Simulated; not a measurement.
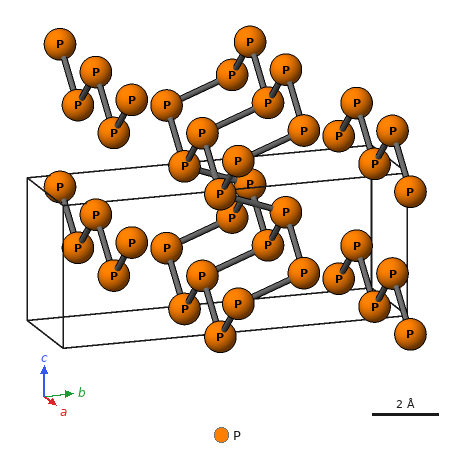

This is the input geometry for a relaxation of a crystal of P (built on the black type). A ball-and-stick model of the conventional cell (2 times the calculation's cell), repeated 2 × 1 × 2 with one cell outlined, seen slightly off an axis. Lengths and directions refer to the drawn axes.

Method: DFT r2SCAN, scalar-relativistic, plane waves, PAW.

The input:
```yaml
crystal:
  lattice:
    - [1.6608324295, -5.57459463, 0.0]
    - [1.6608324295, 5.57459463, 0.0]
    - [0.0, 0.0, 4.530568144]
  atoms:
    - { symbol: P, position: [0.4047992256, 0.5952007744, 0.5854561125] }
    - { symbol: P, position: [0.5952007744, 0.4047992256, 0.4145438875] }
    - { symbol: P, position: [0.9047992256, 0.0952007744, 0.9145438875] }
    - { symbol: P, position: [0.0952007744, 0.9047992256, 0.0854561125] }
basis:
  ecutwfc: 500
  ecutrho_ratio: 4
kpoints:
  mp_grid: { grid: [14, 14, 10] }
hamiltonian:
  xc: r2scan
scf:
  occupations: { method: gaussian, width: 0.05 }
output:
  forces: true
  stress: true
  eigenvalues: true
relax:
  f_tol: 0.02
  max_steps: 40
  cell: { stress_tol: 0.2, fix: [volume] }
```

Question: Where does the relaxation end?

Answer: After 3 accepted moves (4 points after the start) the energy has fallen by 2.4 meV per atom. Largest force component: 0.24 eV/Å at the start, 0.0074 eV/Å at the end. The pressure goes from −1.33 to −0.21 GPa. At 1 point the geometry stayed and the basis and grid were re-selected for the new cell (energy shift of less than 0.05 meV per atom at most each time). The largest moves relative to the cell, 0.019 Å, are those of P1, P2, P3 and P4. P1 goes roughly along [0 −1 3]. The drawn cell changes at constant volume: a 3.322 → 3.300 Å (−0.6 %), b 11.149 → 11.113 Å (−0.3 %), c 4.531 → 4.575 Å (+1.0 %). Near-neighbour distances that change, for instance: P1–P3 2.232 → 2.211 Å, P1–P2 2.260 → 2.254 Å. The space group stays Cmce (No. 64).

History of the run:

```tsv
step	E − E(0), meV/atom	largest force component, eV/Å	pressure, GPa	note
0	0.00	0.2355	-1.33	
1	-1.74	0.0922	-0.84	
2	-2.32	0.0209	-0.02	
3	-2.40	0.0074	-0.21	
4	-2.40	0.0074	-0.21	same geometry, new basis
```

Final geometry:

```
P
1.0
     1.65015   -5.55647    0.00000
     1.65015    5.55647    0.00000
     0.00000    0.00000    4.57478
P
4
Direct
  0.40545 0.59455 0.58919
  0.59455 0.40545 0.41081
  0.90545 0.09455 0.91081
  0.09455 0.90545 0.08919
```

The end point in the same view:

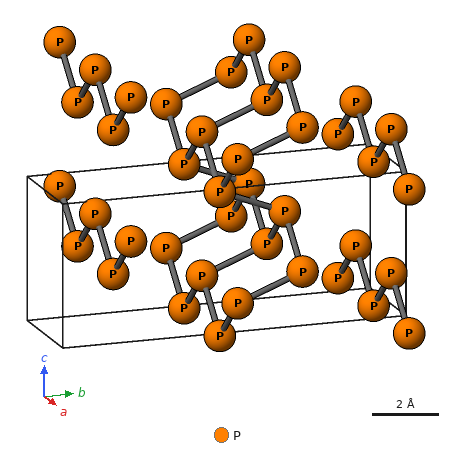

Cost: a run of the r2SCAN fixed-volume relaxation behind this (4 atoms in its input) took 76 s on 4 threads (processor not recorded). The program was a development build.
